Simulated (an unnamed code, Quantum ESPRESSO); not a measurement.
# AlN layers in GaN along [001]: the transmission 0.3 eV below the lead's gap at a withheld member of a series

**Set-up.** Quantum ESPRESSO 7.5, LDA, PseudoDojo norm-conserving. One periodic cell holds 2 cubic periods of GaN on each side, with one more bilayer where the count is odd; atoms stand on ideal sites, the AlN spacing set by elasticity on the lattice of GaN. pwcond gives T(E) at the zone centre across the current, about the valence top and the conduction bottom; energies count from the cell's highest filled level. The series steps the number of AlN bilayers.

```
number of AlN bilayers  transmission 0.3 eV below the lead's gap
                     1                                      0.77
                     3                                     0.138
                     4                                    0.0517
                     5                                    0.0194
                     8                                  0.000881
                    10                                  0.000114
```

**Question.** What is the transmission 0.3 eV below the lead's gap at 6?

**Fit.** The values span decades, so the fit is made to the logarithm. The rows at 5 and 8 give a slope of ln(0.000881/0.0194)/(8 − (5)) = −1.031, so a straight line gives 0.00692. A parabola through these and the row at 4 gives 0.0071.

What the calculation gave: 0.00665. The line gives 1.04 times that and the parabola 1.07 times.

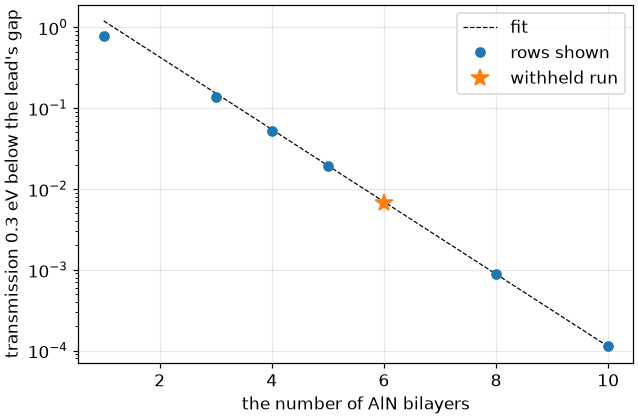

The rows shown, the fit and the withheld run.

Caveats: Unrelaxed, abrupt interfaces; short leads; one point across; gaps and offsets of this level; no spin-orbit coupling. Members whose lead showed another gap than the rest are left out.

Measured cost of this study's runs, whether or not they are used above (LDA, 20 to 36 atoms), all on 8 MPI ranks of Arm Neoverse N1, shared host:

| program | run | k-mesh | cutoff | runs | wall time |
| --- | --- | --- | --- | --- | --- |
| Quantum ESPRESSO's pw.x | SCF | 6×6×1 | 61 Ry | 8 | 2.1 to 6.3 min each |
| Quantum ESPRESSO's pwcond.x | transmission | – | – | 7 | 2.5 to 5.7 min each |

Each time is that of one step. Some steps read the files of earlier runs, which need not all be listed here.

[Logs are printed without paths, hosts, clocks, repeated set-up lines and the standing remarks that a program may print on its own settings, such as how far it seeks lower states.]
